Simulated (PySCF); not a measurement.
**C₂H₁₀OSi₂: core binding energies at several levels of theory**

Aim: compute the core binding energies of C₂H₁₀OSi₂ (`COC([SiH3])[SiH3]`) at several levels, and see how far they spread and what each costs.

Computed with PySCF 2.14.0, with density-fitted response routines of our own, on a single molecule in the gas phase. Atoms count from 0, in the outputs and in this text.

### Step 1. Starting geometry

15 atoms, charge 0, multiplicity 1; geometry from: GFN2-xTB. The atoms were then displaced at random by about 0.01 Å, so the start is not that level's minimum.

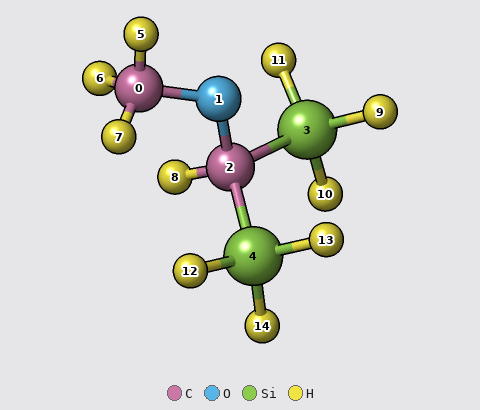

The starting geometry (carbon pink, oxygen blue, silicon green, hydrogen yellow), atoms numbered.

### Step 2. Optimising the geometry at PBE0-D3(BJ)/def2-SVP

What the job is given:

```
{"job": {"xc": "PBE0", "basis": "def2-SVP", "d3": "d3bj", "grid": 1, "shake": 0.01, "kind": "geom"}, "charge": 0, "multiplicity": 1}
C      1.792380    -0.085090    -1.190690
O      0.584430     0.561700    -0.794100
C     -0.045180    -0.016810     0.368280
Si    -0.730300     1.515860     1.246610
Si    -1.232120    -1.391900    -0.189590
H      2.124390     0.482230    -2.075600
H      2.545470    -0.013510    -0.406430
H      1.623710    -1.106360    -1.461770
H      0.759170    -0.429060     1.038120
H     -1.746170     2.135440     0.376060
H     -1.402850     1.085440     2.512470
H      0.334920     2.447520     1.536380
H     -0.537280    -2.410020    -0.939510
H     -2.258370    -0.786430    -1.039150
H     -1.827550    -2.006390     1.011690
```

The run is started by

```
$ OMP_NUM_THREADS=1 python probes_run.py task.json out
```

The driver reads the jobs from task.json and runs them one after another.

Output:

```text
step   0  E = -735.67349414  max force = 0.037236
step   1  E = -735.67884534  max force = 0.008378
step   2  E = -735.67927600  max force = 0.001370
step   3  E = -735.67931450  max force = 0.000742
step   4  E = -735.67933739  max force = 0.000645
step   5  E = -735.67935783  max force = 0.000683
step   6  E = -735.67936780  max force = 0.000431
optimisation converged
```

Wall time 50 s (1 thread of Arm Neoverse V1, shared host); peak memory 0.51 GiB.

Step by step:

```csv
step,energy from step 0 (eV),largest force component (eV/Å)
0,0.0000,1.9148
1,-0.1456,0.4308
2,-0.1573,0.0704
3,-0.1584,0.0382
4,-0.1590,0.0332
5,-0.1596,0.0351
6,-0.1598,0.0222
```

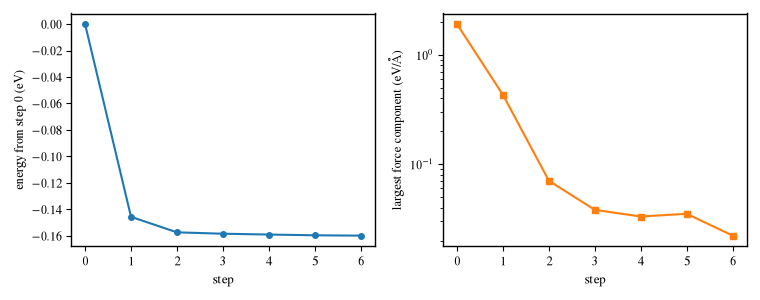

Energy and force, step by step.

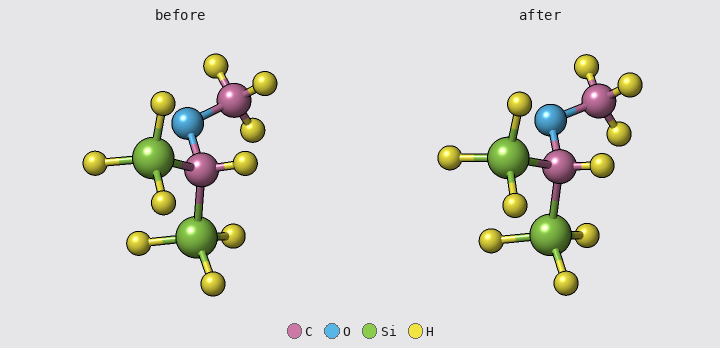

The geometry before (left) and after (right).

Close pairs (by a distance rule), those that changed most:

```csv
bond,before (Å),after (Å),change (Å)
Si4–H12,1.443,1.495,+0.052
Si3–H11,1.445,1.493,+0.048
C0–H7,1.070,1.107,+0.037
C0–O1,1.426,1.397,-0.030
Si4–H13,1.463,1.493,+0.030
Si4–H14,1.475,1.496,+0.021
O1–C2,1.443,1.423,-0.020
C0–H6,1.090,1.108,+0.018
```

The final coordinates are the input of the step that follows.

```csv
at the end point,value
point group (found at 0.08 Å tolerance),C1
"rotational constants (GHz, main isotopes)","2.980, 2.451, 1.457"
dipole moment (D),1.55
```

### Step 3. X-ray photoelectron lines: SCAN, X2C

What the job is given:

```
{"job": {"kind": "xps"}, "charge": 0, "multiplicity": 1}
C      1.877260    -0.183572    -1.096602
O      0.713303     0.526947    -0.794609
C     -0.002187     0.026973     0.329719
Si    -0.786164     1.540748     1.168269
Si    -1.270182    -1.285893    -0.217239
H      2.311985     0.260421    -2.002975
H      2.621913    -0.116368    -0.278856
H      1.675495    -1.254350    -1.290672
H      0.686045    -0.424867     1.075191
H     -1.709984     2.224130     0.216452
H     -1.562844     1.098475     2.368600
H      0.285464     2.490130     1.591624
H     -0.603749    -2.355710    -1.021322
H     -2.322058    -0.642599    -1.059101
H     -1.910995    -1.911601     0.980849
```

With the program's defaults for keys left out, this is: delta-SCF UKS SCAN, pcX-2 on the ionised atom, pcseg-1 elsewhere, spin-free X2C.

Output:

```text
ground state, core basis on atom 0 (C), 159 functions
  cycle   1  E = -737.40706440  |g| = 5.11e-01
  cycle   2  E = -737.26885828  |g| = 9.49e-01
  cycle   3  E = -737.46253916  |g| = 1.07e-01
  cycle   4  E = -737.46441996  |g| = 4.72e-02
  cycle   5  E = -737.46491215  |g| = 1.32e-02
  cycle   6  E = -737.46496076  |g| = 3.78e-03
  cycle   7  E = -737.46496402  |g| = 9.69e-04
  cycle   8  E = -737.46496301  |g| = 1.81e-04
  E(ground) = -737.53494586 Eh
hole in C 1s of atom 0
  cycle   1  E = -726.17377437  |g| = 1.50e+00
  cycle   2  E = -724.57850260  |g| = 2.25e+00
  cycle   3  E = -726.61603854  |g| = 4.86e-01
  cycle   4  E = -726.67529371  |g| = 3.70e-01
  cycle   5  E = -726.72400860  |g| = 1.01e-01
  cycle   6  E = -726.72760227  |g| = 2.23e-02
  cycle   7  E = -726.72785812  |g| = 1.11e-02
  cycle   8  E = -726.72792785  |g| = 4.80e-03
  cycle   9  E = -726.72794716  |g| = 1.82e-03
  cycle  10  E = -726.72795170  |g| = 6.45e-04
  cycle  11  E = -726.72795174  |g| = 1.52e-04
  E(ion) = -726.79673940 Eh   <S^2> = 0.7734   hole on atom = 1.000   binding energy = 292.201 eV
ground state, core basis on atom 1 (O), 159 functions
  cycle   1  E = -737.49236985  |g| = 9.44e-02
  cycle   2  E = -737.49207337  |g| = 4.75e-02
  cycle   3  E = -737.49190122  |g| = 5.75e-02
  cycle   4  E = -737.49252105  |g| = 5.70e-03
  cycle   5  E = -737.49252981  |g| = 5.75e-04
  cycle   6  E = -737.49253030  |g| = 1.56e-04
  E(ground) = -737.56175958 Eh
hole in O 1s of atom 1
  cycle   1  E = -716.87550492  |g| = 2.23e+00
  cycle   2  E = -716.02402364  |g| = 2.41e+00
  cycle   3  E = -717.59099236  |g| = 5.32e-01
  cycle   4  E = -717.66963878  |g| = 2.64e-01
  cycle   5  E = -717.70535365  |g| = 8.24e-02
  cycle   6  E = -717.70836511  |g| = 1.32e-02
  cycle   7  E = -717.70846890  |g| = 3.36e-03
  cycle   8  E = -717.70847739  |g| = 9.65e-04
  cycle   9  E = -717.70847696  |g| = 4.46e-04
  E(ion) = -717.77721132 Eh   <S^2> = 0.7630   hole on atom = 1.000   binding energy = 538.365 eV
ground state, core basis on atom 2 (C), 159 functions
  cycle   1  E = -737.46663122  |g| = 6.85e-02
  cycle   2  E = -737.46589043  |g| = 7.50e-02
  cycle   3  E = -737.46674566  |g| = 3.05e-02
  cycle   4  E = -737.46692172  |g| = 2.34e-03
  cycle   5  E = -737.46692419  |g| = 3.14e-04
  E(ground) = -737.53706262 Eh
hole in C 1s of atom 2
  cycle   1  E = -726.17832390  |g| = 1.52e+00
  cycle   2  E = -724.80344674  |g| = 2.23e+00
  cycle   3  E = -726.70293557  |g| = 3.84e-01
  cycle   4  E = -726.75804179  |g| = 1.51e-01
  cycle   5  E = -726.76592072  |g| = 7.11e-02
  cycle   6  E = -726.76802549  |g| = 2.09e-02
  cycle   7  E = -726.76818705  |g| = 7.89e-03
  cycle   8  E = -726.76822390  |g| = 2.37e-03
  cycle   9  E = -726.76823051  |g| = 1.25e-03
  cycle  10  E = -726.76823230  |g| = 3.71e-04
  E(ion) = -726.83635357 Eh   <S^2> = 0.7751   hole on atom = 1.000   binding energy = 291.181 eV
ground state, core basis on atom 3 (Si), 170 functions
  cycle   1  E = -737.55688290  |g| = 2.87e-01
  cycle   2  E = -737.55692894  |g| = 3.88e-02
  cycle   3  E = -737.55681064  |g| = 3.92e-02
  cycle   4  E = -737.55702582  |g| = 1.47e-02
  cycle   5  E = -737.55706288  |g| = 1.32e-03
  cycle   6  E = -737.55706287  |g| = 3.05e-04
  E(ground) = -737.58632700 Eh
hole in Si 1s of atom 3
  cycle   1  E = -668.63451565  |g| = 4.35e+00
  cycle   2  E = -668.64615475  |g| = 2.16e+00
  cycle   3  E = -669.29988564  |g| = 8.28e-01
  cycle   4  E = -669.63264873  |g| = 3.90e-01
  cycle   5  E = -669.68233969  |g| = 1.81e-01
  cycle   6  E = -669.69606063  |g| = 3.08e-02
  cycle   7  E = -669.69637950  |g| = 1.51e-02
  cycle   8  E = -669.69649582  |g| = 5.09e-03
  cycle   9  E = -669.69650910  |g| = 1.75e-03
  cycle  10  E = -669.69651062  |g| = 4.38e-04
  E(ion) = -669.73353007 Eh   <S^2> = 0.7524   hole on atom = 1.000   binding energy = 1846.369 eV
hole in Si 2p of atom 3
  cycle   1  E = -733.29283644  |g| = 1.23e+00
  cycle   2  E = -733.14723811  |g| = 1.10e+00
  cycle   3  E = -733.57145855  |g| = 2.93e-01
  cycle   4  E = -733.61021472  |g| = 1.50e-01
  cycle   5  E = -733.61761179  |g| = 5.78e-02
  cycle   6  E = -733.61914100  |g| = 1.13e-02
  cycle   7  E = -733.61919358  |g| = 4.61e-03
  cycle   8  E = -733.61920547  |g| = 1.70e-03
  cycle   9  E = -733.61920634  |g| = 3.89e-04
  E(ion) = -733.65930452 Eh   <S^2> = 0.7525   hole on atom = 1.002   binding energy = 106.860 eV
  2p3/2 = 106.646 eV   2p1/2 = 107.269 eV
```

It took 44 s on 1 thread of Arm Neoverse V1, shared host; peak memory 0.63 GiB.

Binding energies by hole, beside the orbital energy of the ground state; the difference holds orbital relaxation and, for a density functional, its self-interaction error:

```csv
hole,stands for,environment,ΔSCF (eV; 2p as the shell's mean),−ε (eV),⟨S²⟩
C1s on C0,C0,methyl carbon bonded to O,292.20,274.9,0.773
O1s on O1,O1,ether oxygen,538.36,517.0,0.763
C1s on C2,C2,sp3 CH bonded to O and 2 Si,291.18,274.8,0.775
Si1s on Si3,"Si3, Si4","silicon bonded to C, 3 H",1846.37,1793.3,0.752
Si2p on Si3,"Si3, Si4","silicon bonded to C, 3 H",106.85,96.1,0.752
```

Each hole run stands for the others of its class of like atoms.

With the spin-orbit splitting: Si3 2p3/2 106.65, 2p1/2 107.27 eV. The table gives each 2p level as the mean over the whole 2p shell (two parts 2p3/2, one part 2p1/2), which differs a little from the single hole in the log.

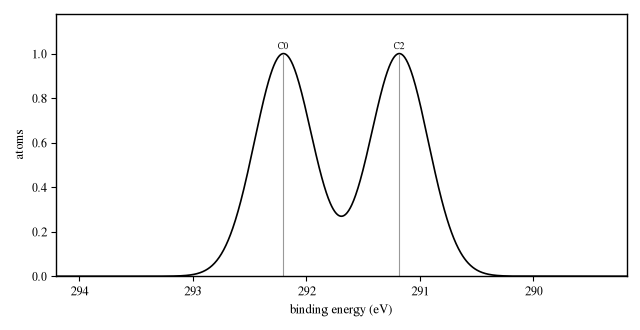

The C1s photoelectron lines, weighted by the number of atoms. Lines are broadened to a width of 0.60 eV (Gaussian).

### Step 4. Core holes by ΔSCF: B3LYP, X2C

Settings changed since step 3:

```diff
@@ -1,2 +1,2 @@
-{"job": {"kind": "xps"}, "charge": 0, "multiplicity": 1}
+{"job": {"kind": "xps", "xc": "B3LYP"}, "charge": 0, "multiplicity": 1}
 C      1.877260    -0.183572    -1.096602
```

Level: delta-SCF UKS B3LYP, pcX-2 on the ionised atom, pcseg-1 elsewhere, spin-free X2C.

Output:

```text
ground state, core basis on atom 0 (C), 159 functions
  cycle   1  E = -737.54173186  |g| = 5.09e-01
  cycle   2  E = -737.44569444  |g| = 8.63e-01
  cycle   3  E = -737.59418843  |g| = 6.90e-02
  cycle   4  E = -737.59499335  |g| = 2.49e-02
  cycle   5  E = -737.59512764  |g| = 8.30e-03
  cycle   6  E = -737.59514381  |g| = 1.62e-03
  cycle   7  E = -737.59514502  |g| = 5.02e-04
  cycle   8  E = -737.59514382  |g| = 6.25e-05
  E(ground) = -737.59489768 Eh
hole in C 1s of atom 0
  cycle   1  E = -726.30593236  |g| = 1.51e+00
  cycle   2  E = -725.44147956  |g| = 1.95e+00
  cycle   3  E = -726.80884442  |g| = 3.17e-01
  cycle   4  E = -726.84528809  |g| = 1.32e-01
  cycle   5  E = -726.85254021  |g| = 5.41e-02
  cycle   6  E = -726.85377894  |g| = 8.65e-03
  cycle   7  E = -726.85381415  |g| = 4.09e-03
  cycle   8  E = -726.85382375  |g| = 1.65e-03
  cycle   9  E = -726.85382501  |g| = 4.62e-04
  E(ion) = -726.85358621 Eh   <S^2> = 0.7613   hole on atom = 1.000   binding energy = 292.286 eV
ground state, core basis on atom 1 (O), 159 functions
  cycle   1  E = -737.62191921  |g| = 6.73e-02
  cycle   2  E = -737.62173803  |g| = 4.09e-02
  cycle   3  E = -737.62180360  |g| = 3.59e-02
  cycle   4  E = -737.62202420  |g| = 1.24e-03
  cycle   5  E = -737.62202500  |g| = 5.18e-04
  cycle   6  E = -737.62202454  |g| = 3.68e-05
  E(ground) = -737.62202164 Eh
hole in O 1s of atom 1
  cycle   1  E = -717.01919478  |g| = 2.24e+00
  cycle   2  E = -716.42214735  |g| = 2.31e+00
  cycle   3  E = -717.79199291  |g| = 3.88e-01
  cycle   4  E = -717.83566012  |g| = 1.39e-01
  cycle   5  E = -717.84469591  |g| = 4.73e-02
  cycle   6  E = -717.84569427  |g| = 5.66e-03
  cycle   7  E = -717.84571484  |g| = 1.44e-03
  cycle   8  E = -717.84571590  |g| = 5.67e-04
  cycle   9  E = -717.84571683  |g| = 2.07e-04
  E(ion) = -717.84566343 Eh   <S^2> = 0.7576   hole on atom = 1.000   binding energy = 538.142 eV
ground state, core basis on atom 2 (C), 159 functions
  cycle   1  E = -737.59590526  |g| = 5.33e-02
  cycle   2  E = -737.59549570  |g| = 5.84e-02
  cycle   3  E = -737.59610511  |g| = 1.61e-02
  cycle   4  E = -737.59615106  |g| = 3.40e-03
  cycle   5  E = -737.59615301  |g| = 2.98e-04
  E(ground) = -737.59613870 Eh
hole in C 1s of atom 2
  cycle   1  E = -726.31377536  |g| = 1.52e+00
  cycle   2  E = -725.28613471  |g| = 2.09e+00
  cycle   3  E = -726.85305921  |g| = 3.22e-01
  cycle   4  E = -726.88779607  |g| = 1.52e-01
  cycle   5  E = -726.89587538  |g| = 5.45e-02
  cycle   6  E = -726.89706594  |g| = 1.06e-02
  cycle   7  E = -726.89711533  |g| = 2.46e-03
  cycle   8  E = -726.89712097  |g| = 8.44e-04
  cycle   9  E = -726.89712282  |g| = 2.73e-04
  E(ion) = -726.89714653 Eh   <S^2> = 0.7622   hole on atom = 1.000   binding energy = 291.134 eV
ground state, core basis on atom 3 (Si), 170 functions
  cycle   1  E = -737.66019744  |g| = 1.65e-01
  cycle   2  E = -737.66022805  |g| = 4.19e-02
  cycle   3  E = -737.66023391  |g| = 3.21e-02
  cycle   4  E = -737.66044368  |g| = 8.54e-03
  cycle   5  E = -737.66046123  |g| = 7.33e-04
  cycle   6  E = -737.66046046  |g| = 2.38e-04
  E(ground) = -737.66052506 Eh
hole in Si 1s of atom 3
  cycle   1  E = -668.77581767  |g| = 4.39e+00
  cycle   2  E = -669.12521273  |g| = 2.00e+00
  cycle   3  E = -669.69091166  |g| = 5.63e-01
  cycle   4  E = -669.82794544  |g| = 2.40e-01
  cycle   5  E = -669.85249021  |g| = 9.79e-02
  cycle   6  E = -669.85639752  |g| = 1.35e-02
  cycle   7  E = -669.85646107  |g| = 6.43e-03
  cycle   8  E = -669.85648132  |g| = 1.31e-03
  cycle   9  E = -669.85648140  |g| = 3.74e-04
  E(ion) = -669.85660676 Eh   <S^2> = 0.7519   hole on atom = 1.000   binding energy = 1845.039 eV
hole in Si 2p of atom 3
  cycle   1  E = -733.40375639  |g| = 1.22e+00
  cycle   2  E = -733.42694068  |g| = 9.65e-01
  cycle   3  E = -733.71983365  |g| = 1.57e-01
  cycle   4  E = -733.73076459  |g| = 8.82e-02
  cycle   5  E = -733.73365261  |g| = 3.31e-02
  cycle   6  E = -733.73412903  |g| = 5.32e-03
  cycle   7  E = -733.73414088  |g| = 1.45e-03
  cycle   8  E = -733.73414379  |g| = 6.26e-04
  cycle   9  E = -733.73414354  |g| = 2.42e-04
  E(ion) = -733.73428521 Eh   <S^2> = 0.7526   hole on atom = 1.002   binding energy = 106.838 eV
  2p3/2 = 106.625 eV   2p1/2 = 107.244 eV
```

Run time: 51 s. Hardware: 1 thread of Arm Neoverse V1, shared host; peak memory 0.74 GiB.

The holes in one table. −ε is the ground-state orbital energy:

```csv
hole,stands for,environment,ΔSCF (eV; 2p as the shell's mean),−ε (eV),⟨S²⟩
C1s on C0,C0,methyl carbon bonded to O,292.29,278.3,0.761
O1s on O1,O1,ether oxygen,538.14,521.2,0.758
C1s on C2,C2,sp3 CH bonded to O and 2 Si,291.13,278.1,0.762
Si1s on Si3,"Si3, Si4","silicon bonded to C, 3 H",1845.04,1802.8,0.752
Si2p on Si3,"Si3, Si4","silicon bonded to C, 3 H",106.83,98.7,0.753
```

Each hole run stands for the others of its class of like atoms.

With the spin-orbit splitting: Si3 2p3/2 106.63, 2p1/2 107.24 eV. The table gives each 2p level as the mean over the whole 2p shell (two parts 2p3/2, one part 2p1/2), which differs a little from the single hole in the log.

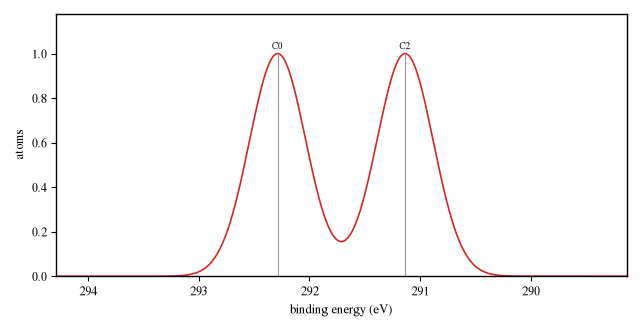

The C1s photoelectron lines, weighted by the number of atoms. Lines are broadened to a width of 0.60 eV (Gaussian).

### Step 5. Core-electron binding energies: PBE0, X2C

Settings changed since step 4:

```diff
@@ -1,2 +1,2 @@
-{"job": {"kind": "xps", "xc": "B3LYP"}, "charge": 0, "multiplicity": 1}
+{"job": {"kind": "xps", "xc": "PBE0"}, "charge": 0, "multiplicity": 1}
 C      1.877260    -0.183572    -1.096602
```

Method: delta-SCF UKS PBE0, pcX-2 on the ionised atom, pcseg-1 elsewhere, spin-free X2C.

Output:

```text
ground state, core basis on atom 0 (C), 159 functions
  cycle   1  E = -737.06745716  |g| = 4.53e-01
  cycle   2  E = -737.01164071  |g| = 7.03e-01
  cycle   3  E = -737.10902880  |g| = 5.37e-02
  cycle   4  E = -737.10952778  |g| = 1.58e-02
  cycle   5  E = -737.10958133  |g| = 5.83e-03
  cycle   6  E = -737.10958948  |g| = 9.76e-04
  cycle   7  E = -737.10958877  |g| = 3.57e-04
  E(ground) = -737.10943383 Eh
hole in C 1s of atom 0
  cycle   1  E = -725.84360172  |g| = 1.51e+00
  cycle   2  E = -725.25020840  |g| = 1.76e+00
  cycle   3  E = -726.35261053  |g| = 2.95e-01
  cycle   4  E = -726.38519513  |g| = 9.65e-02
  cycle   5  E = -726.38945250  |g| = 3.87e-02
  cycle   6  E = -726.39025551  |g| = 5.40e-03
  cycle   7  E = -726.39027677  |g| = 2.61e-03
  cycle   8  E = -726.39028115  |g| = 1.79e-03
  cycle   9  E = -726.39028431  |g| = 5.04e-04
  cycle  10  E = -726.39028413  |g| = 1.24e-04
  E(ion) = -726.39014163 Eh   <S^2> = 0.7651   hole on atom = 1.000   binding energy = 291.687 eV
ground state, core basis on atom 1 (O), 159 functions
  cycle   1  E = -737.13736806  |g| = 9.08e-02
  cycle   2  E = -737.13723224  |g| = 3.79e-02
  cycle   3  E = -737.13717585  |g| = 4.20e-02
  cycle   4  E = -737.13748314  |g| = 1.69e-03
  cycle   5  E = -737.13748270  |g| = 4.74e-04
  E(ground) = -737.13754263 Eh
hole in O 1s of atom 1
  cycle   1  E = -716.54793262  |g| = 2.24e+00
  cycle   2  E = -716.09822708  |g| = 2.19e+00
  cycle   3  E = -717.33088245  |g| = 3.63e-01
  cycle   4  E = -717.37049447  |g| = 1.12e-01
  cycle   5  E = -717.37622878  |g| = 3.86e-02
  cycle   6  E = -717.37690005  |g| = 4.88e-03
  cycle   7  E = -717.37691535  |g| = 1.43e-03
  cycle   8  E = -717.37691720  |g| = 5.74e-04
  cycle   9  E = -717.37691733  |g| = 2.18e-04
  E(ion) = -717.37691904 Eh   <S^2> = 0.7591   hole on atom = 1.000   binding energy = 537.714 eV
ground state, core basis on atom 2 (C), 159 functions
  cycle   1  E = -737.11122734  |g| = 7.15e-02
  cycle   2  E = -737.11073432  |g| = 6.75e-02
  cycle   3  E = -737.11148923  |g| = 2.34e-02
  cycle   4  E = -737.11158991  |g| = 3.07e-03
  cycle   5  E = -737.11159330  |g| = 3.61e-04
  E(ground) = -737.11163927 Eh
hole in C 1s of atom 2
  cycle   1  E = -725.84569295  |g| = 1.52e+00
  cycle   2  E = -725.01798716  |g| = 1.95e+00
  cycle   3  E = -726.38675384  |g| = 3.15e-01
  cycle   4  E = -726.42139878  |g| = 1.37e-01
  cycle   5  E = -726.42803126  |g| = 4.72e-02
  cycle   6  E = -726.42894051  |g| = 8.83e-03
  cycle   7  E = -726.42897923  |g| = 2.59e-03
  cycle   8  E = -726.42898591  |g| = 9.73e-04
  cycle   9  E = -726.42898768  |g| = 2.89e-04
  E(ion) = -726.42904434 Eh   <S^2> = 0.7665   hole on atom = 1.000   binding energy = 290.688 eV
ground state, core basis on atom 3 (Si), 170 functions
  cycle   1  E = -737.17394596  |g| = 2.09e-01
  cycle   2  E = -737.17394127  |g| = 3.49e-02
  cycle   3  E = -737.17386588  |g| = 3.48e-02
  cycle   4  E = -737.17414607  |g| = 5.51e-03
  cycle   5  E = -737.17415322  |g| = 5.55e-04
  cycle   6  E = -737.17415213  |g| = 1.81e-04
  E(ground) = -737.17427154 Eh
hole in Si 1s of atom 3
  cycle   1  E = -668.32133607  |g| = 4.38e+00
  cycle   2  E = -668.79573376  |g| = 1.86e+00
  cycle   3  E = -669.28485591  |g| = 4.78e-01
  cycle   4  E = -669.38361237  |g| = 1.90e-01
  cycle   5  E = -669.39978612  |g| = 7.17e-02
  cycle   6  E = -669.40188352  |g| = 1.03e-02
  cycle   7  E = -669.40192043  |g| = 4.36e-03
  cycle   8  E = -669.40192977  |g| = 9.63e-04
  cycle   9  E = -669.40193104  |g| = 3.10e-04
  E(ion) = -669.40210777 Eh   <S^2> = 0.7520   hole on atom = 1.000   binding energy = 1844.175 eV
hole in Si 2p of atom 3
  cycle   1  E = -732.93103277  |g| = 1.22e+00
  cycle   2  E = -733.00691805  |g| = 8.85e-01
  cycle   3  E = -733.25015515  |g| = 1.34e-01
  cycle   4  E = -733.25847560  |g| = 7.06e-02
  cycle   5  E = -733.26036554  |g| = 2.72e-02
  cycle   6  E = -733.26068417  |g| = 4.15e-03
  cycle   7  E = -733.26069258  |g| = 1.26e-03
  cycle   8  E = -733.26069257  |g| = 5.88e-04
  cycle   9  E = -733.26069383  |g| = 2.42e-04
  E(ion) = -733.26088273 Eh   <S^2> = 0.7532   hole on atom = 1.002   binding energy = 106.489 eV
  2p3/2 = 106.277 eV   2p1/2 = 106.892 eV
```

It took 50 s on 1 thread of Arm Neoverse V1, shared host; peak memory 0.74 GiB.

The holes in one table. −ε is the ground-state orbital energy:

```csv
hole,stands for,environment,ΔSCF (eV; 2p as the shell's mean),−ε (eV),⟨S²⟩
C1s on C0,C0,methyl carbon bonded to O,291.69,279.6,0.765
O1s on O1,O1,ether oxygen,537.71,523.5,0.759
C1s on C2,C2,sp3 CH bonded to O and 2 Si,290.69,279.6,0.766
Si1s on Si3,"Si3, Si4","silicon bonded to C, 3 H",1844.17,1806.5,0.752
Si2p on Si3,"Si3, Si4","silicon bonded to C, 3 H",106.48,99.5,0.753
```

Each hole run stands for the others of its class of like atoms.

With the spin-orbit splitting: Si3 2p3/2 106.28, 2p1/2 106.89 eV. The table gives each 2p level as the mean over the whole 2p shell (two parts 2p3/2, one part 2p1/2), which differs a little from the single hole in the log.

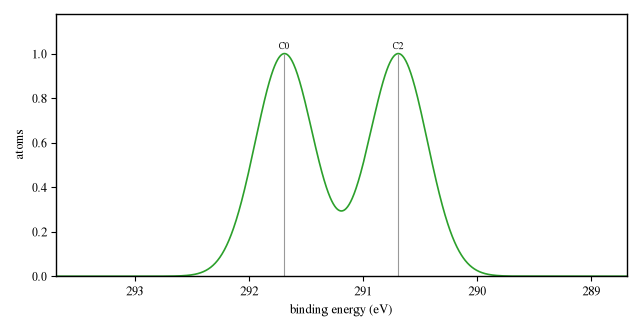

The C1s photoelectron lines, weighted by the number of atoms. Lines are broadened to a width of 0.60 eV (Gaussian).

[end of part 1 of 3]
